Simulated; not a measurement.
The calculation's input:

```
crystal:
  lattice:
    - [0.0, 3.2758203305, 3.2758203305]
    - [3.2758203305, 0.0, 3.2758203305]
    - [3.2758203305, 3.2758203305, 0.0]
  atoms:
    - { symbol: Si, position: [0.25, 0.25, 0.25] }
    - { symbol: Si, position: [0.75, 0.75, 0.75] }
    - { symbol: Si, position: [0.5, 0.5, 0.5] }
    - { symbol: Br, position: [0.0, 0.0, 0.0] }
basis:
  ecutwfc: 420
kpoints:
  mp_grid: { grid: [12, 12, 12] }
hamiltonian:
  xc: pbe
scf:
  occupations: { method: gaussian, width: 0.1 }
output:
  forces: true
  stress: true
  eigenvalues: true
  write_density: true
  write_potential: true
  elf: true
  volumetric_format: npy
relax:
  adjacent_minimum: "off"
  f_tol: 0.01
  max_steps: 80
  cell: { stress_tol: 0.05 }
```

Command:

```sh
dft run input.yaml --threads 1 --pin off --max-ram 2560MiB --backend cpu --events-out ev --progress --plain --runs-dir out
```

Below, planes, directions and counts refer to the conventional cell (a = 6.59 Å, b = 6.59 Å, c = 6.59 Å, α = 90.00°, β = 90.00°, γ = 90.00°).

The fields are those of the run's last geometry, not of the input's.

Space group Fm-3m; a structure generated by program, which may or may not match a known phase; computed without spin polarisation.

These are results of an electronic-structure code, DFT PBE, scalar-relativistic, plane waves, PAW, not measurements.

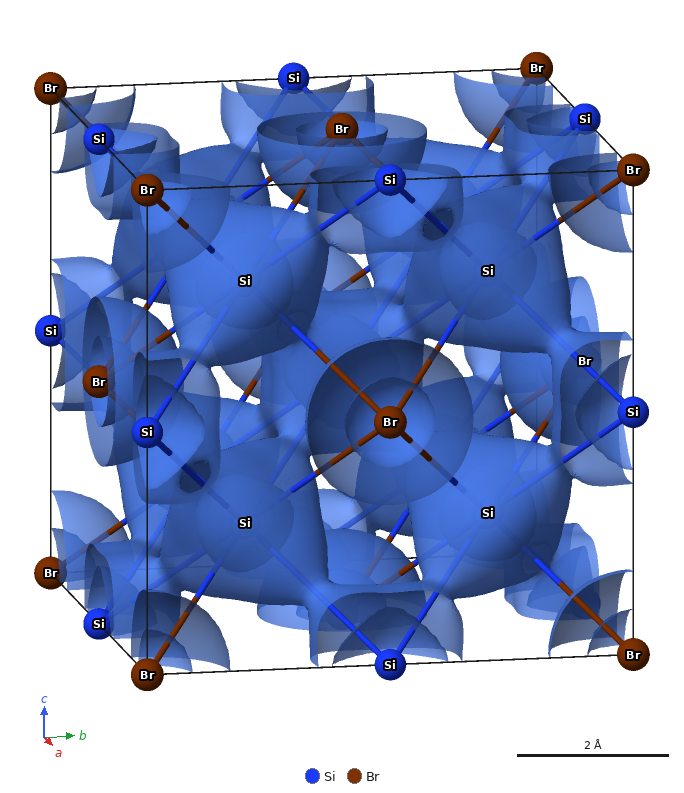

Si3Br. Isosurface of the electron localisation function at 0.65 (blue), seen slightly off an axis. Only the valence region is drawn (cores and ρ < 0.01 e/Å³ removed). Sticks mark near contacts.

> Where are the electrons localised?

The surface consists of four regions wrapped around Br (the valence shell of each), one network that runs through the whole crystal and eight small core shells on Si, counted in one cell of 16 atoms. Any copies at cell faces, edges or corners count once.

Values along some short contacts:
Si–Si (2.85 Å): the ELF peaks at about 0.85 between the atoms. Si–Br (2.85 Å): the ELF is about 0.35 at the midpoint.

Run time: the PBE cell relaxation behind this (4 atoms in its input) took 12 s on one thread of Intel Xeon 6975P-C (Granite Rapids), with a peak memory of 0.44 GiB. The host was shared, so the time is rough. The program was a development build.
